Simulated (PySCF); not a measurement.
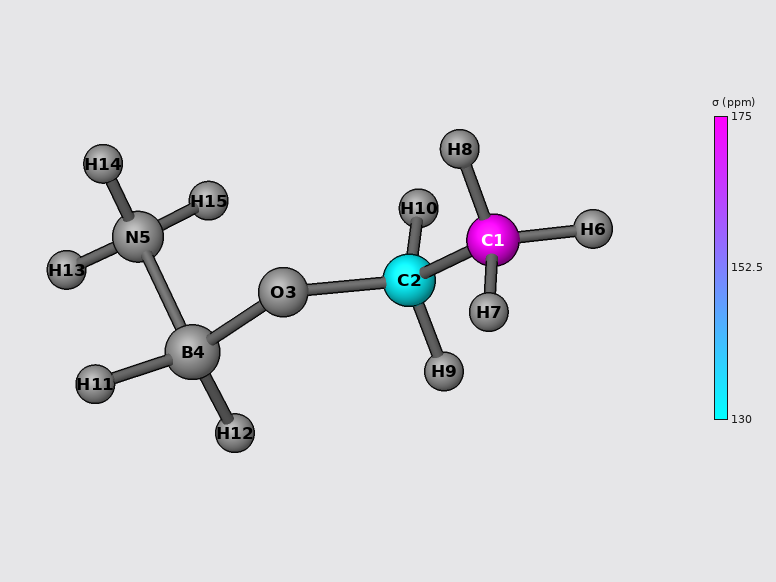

Atoms are coloured by their isotropic NMR shieldings (C only, the others grey). The geometry was computed by an optimisation with PBE0-D3(BJ)/def2-SVP. No frequency run is at hand to confirm it as a minimum. Properties computed with GIAO PBE0/6-31G* NMR shielding, non-relativistic, gas phase (PySCF 2.14.0).

Give the isotropic NMR shieldings of the C atoms atom by atom.

```tsv
atom	σ (ppm)
C1	174.6
C2	131.6
```

Run time: the PBE0/6-31G* NMR shielding run behind this (15 atoms in its input) took 8 s of wall time on one thread of Arm Neoverse V1, with a peak memory of 0.53 GiB. The host was shared with other jobs.
